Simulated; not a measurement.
**Geometry relaxation, with input and output: CH₅FSSi**

- system: CH₅FSSi
- method: RKS BHLYP-D4/def2-SVP

It belongs to a series of runs on one base structure; here: end point A relaxed.

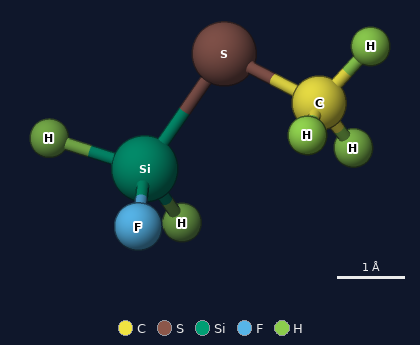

**Figure 1.** The input geometry (ball-and-stick view, seen at a tilt). Bond lengths as drawn: C–H 1.07 to 1.17 Å, C–S 1.78 Å, F–Si 1.67 Å, H–Si 1.42 to 1.54 Å and S–Si 2.13 Å.

Input:
```yaml
crystal:
  periodic: [false, false, false]
  atoms:
    - { symbol: C, position_ang: [-0.5837, 1.1365, -0.7735] }
    - { symbol: S, position_ang: [-0.3143, 0.8084, 0.9508] }
    - { symbol: Si, position_ang: [0.5418, -1.1377, 0.8464] }
    - { symbol: F, position_ang: [1.7966, -1.1013, -0.2613] }
    - { symbol: H, position_ang: [0.301, 1.1873, -1.3768] }
    - { symbol: H, position_ang: [-1.0961, 2.1847, -0.8628] }
    - { symbol: H, position_ang: [-1.2891, 0.4487, -1.2157] }
    - { symbol: H, position_ang: [-0.4293, -2.0999, 0.4553] }
    - { symbol: H, position_ang: [1.1614, -1.473, 2.2205] }
basis:
  gaussian: { orbitals: def2-SVP }
hamiltonian:
  xc: bhlyp
  dispersion: d4
relax:
  f_tol: 0.015
  max_steps: 40
```

Run as:
```bash
dft run input.yaml --threads 1 --pin off --max-ram 2048MiB --backend cpu --events-out ev --progress --plain --runs-dir out
```

Log:
```
Error: YAML parse error: error: line 16 column 7: hamiltonian.xc: unknown variant `bhlyp`, expected one of `lda`, `lda-pw`, `pw92`, `pbe`, `pbesol`, `rpbe`, `revpbe`, `blyp`, `pbe0`, `revpbe0`, `b3lyp`, `b3lyp5`, `hse06`, `wpbeh`, `hiss`, `lc_wpbe`, `cam_b3lyp`, `hf`, `r2scan`, `r2scanh`, `r2scan0`, `r2scan50`
  --> <input>:16:7
   |
14 |   gaussian: { orbitals: def2-SVP }
15 | hamiltonian:
16 |   xc: bhlyp
   |       ^ hamiltonian.xc: unknown variant `bhlyp`, expected one of `lda`, `lda-pw`, `pw92`, `pbe`, `pbesol`, `rpbe`, `revpbe`, `blyp`, `pbe0`, `revpbe0`, `b3lyp`, `b3lyp5`, `hse06`, `wpbeh`, `hiss`, `lc_wpbe`, `cam_b3lyp`, `hf`, `r2scan`, `r2scanh`, `r2scan0`, `r2scan50`
17 |   dispersion: d4
18 | relax:
   |
```

What the run reported:

- outcome: refused by the program
- hardware: 1 CPU thread, shared host

Diagnosis:

The program refused the input: “YAML parse error: error: line 16 column 7: hamiltonian.xc: unknown variant `bhlyp`, expected one of `lda`, `lda-pw`, `pw92`, `pbe`, `pbesol`, `rpbe`, `revpbe`, `blyp`, `pbe0`, `revpbe0`, `b3lyp`, `b3lyp5`, `hse06`, `wpbeh`, `hiss`, `lc_wpbe`, `cam_b3lyp`, `hf`, `r2scan`, `r2scanh`, `r2scan0`, `r2scan50` --> …”

The BHLYP-D4/def2-SVP relaxation behind this (9 atoms in its input) lasted 0.02 s of wall time on one thread (processor not recorded). The program was a development build.
